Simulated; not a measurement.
## Electronic structure of ClH2Si···NH3 (doublet) in real space

Input

```
crystal:
  periodic: [false, false, false]
  atoms:
    - { symbol: Si, position_ang: [0.0, 0.0, 0.0] }
    - { symbol: H, position_ang: [0.0, 0.0, 1.71] }
    - { symbol: H, position_ang: [1.3768, 0.0, -0.4862] }
    - { symbol: H, position_ang: [-0.6877, 1.1914, -0.4862] }
    - { symbol: Cl, position_ang: [-1.0032, -1.7381, -0.7093] }
    - { symbol: "N", position_ang: [0.0, 0.0, 3.07] }
    - { symbol: H, position_ang: [-0.496, -0.7725, 3.6] }
    - { symbol: H, position_ang: [0.496, 0.7725, 3.6] }
magnetization:
  spin_polarized: true
  initial_magnetization: 1
basis:
  gaussian: { orbitals: "6-31G*" }
hamiltonian:
  xc: b3lyp
  dispersion: d4
relax:
  f_tol: 0.15
  max_steps: 25
  restrain:
    - { distance: [1, 5], at: 1.06, k: 30.0 }
    - { distance: [0, 1], at: 2.66, k: 30.0 }
output:
  orbitals: {}
```

Run with:

```sh
dft run input.yaml --threads 1 --pin off --max-ram 2048MiB --backend cpu --events-out ev --progress --plain --runs-dir out
```

The fields are those of the run's last geometry, not of the input's.

Not at a stationary point (largest force 0.8 eV/Å).

The calculation used UKS B3LYP-D4/6-31G*.

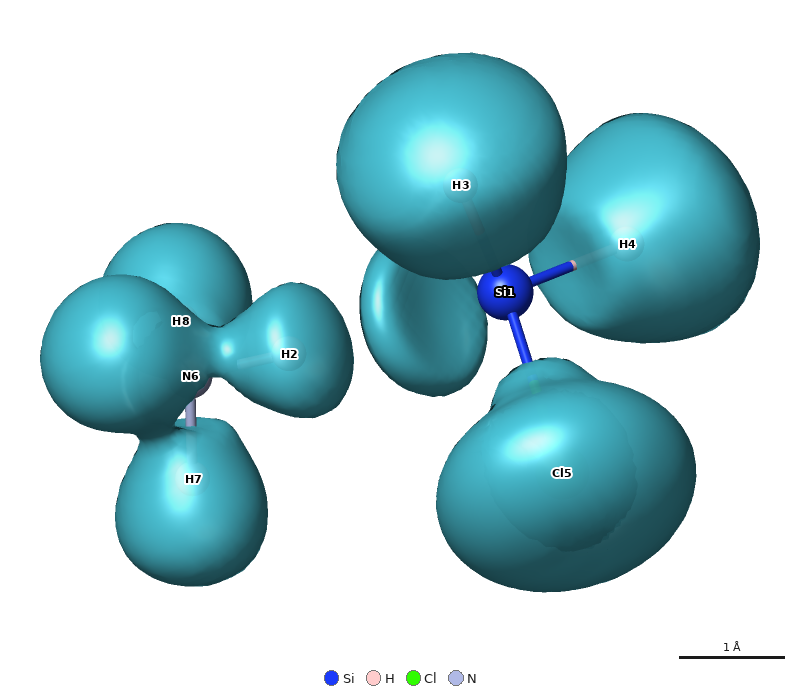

Figure 1. Isosurface of the ELF at 0.8 (cyan), seen at an oblique angle. Only the valence region is drawn (cores and ρ < 0.01 e/Å³ removed).

> Where are the electrons localised?

The ELF exceeds this value in two regions around hydrogen nuclei, one region on Cl in which the atom's valence shell and bonds are merged, one lobe on Si, pointing away from the bonds (non-bonding electrons) and one joined region spread over several atoms (H, N), in which their bonds and any lone pairs are merged.


Si1···H2 (2.66 Å): the ELF dips to about 0.10 between them. Si–Cl (2.08 Å): the ELF peaks at about 0.90 between the atoms: a polar covalent bond.

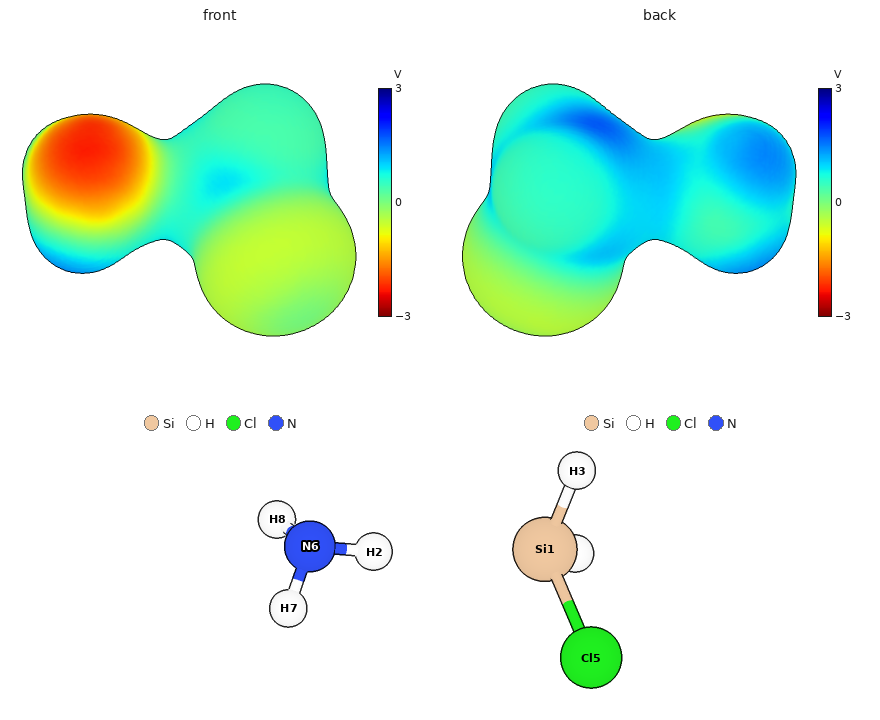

Figure 2. The molecular electrostatic potential painted on the density surface at 0.002 e/bohr³, seen from the front and from behind; red is negative and blue positive. The bare structure is drawn below in the same view.

> Where is the surface potential most negative and most positive?

The most negative region (about −2.2 V, or −51 kcal/mol for a unit charge) lies over N6, the most positive (about +1.6 V, or +37 kcal/mol for a unit charge) over Si1. N6 is a likely acceptor of a hydrogen bond.

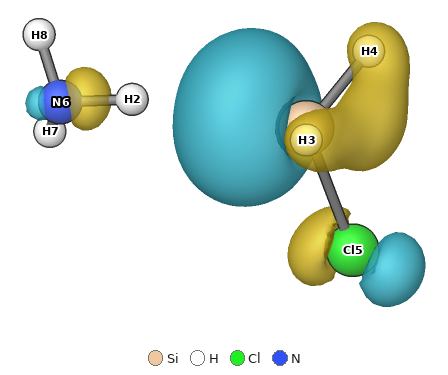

Figure 3. The LUMO (β) at ±0.15 Å⁻³ᐟ² (yellow and cyan are the two phases), seen at a tilt.

> What is the character of this orbital?

It lies mainly on Si1 (about 65 %), Cl5 (about 10 %) and H4 (about 5 %). Its energy is −3.41 eV.

Time and hardware: the B3LYP-D4/6-31G* relaxation behind this (8 atoms in its input) needed 33 s on one thread of Arm Neoverse V1, with a peak memory of 0.17 GiB. The host was shared with other jobs. The program was a development build.
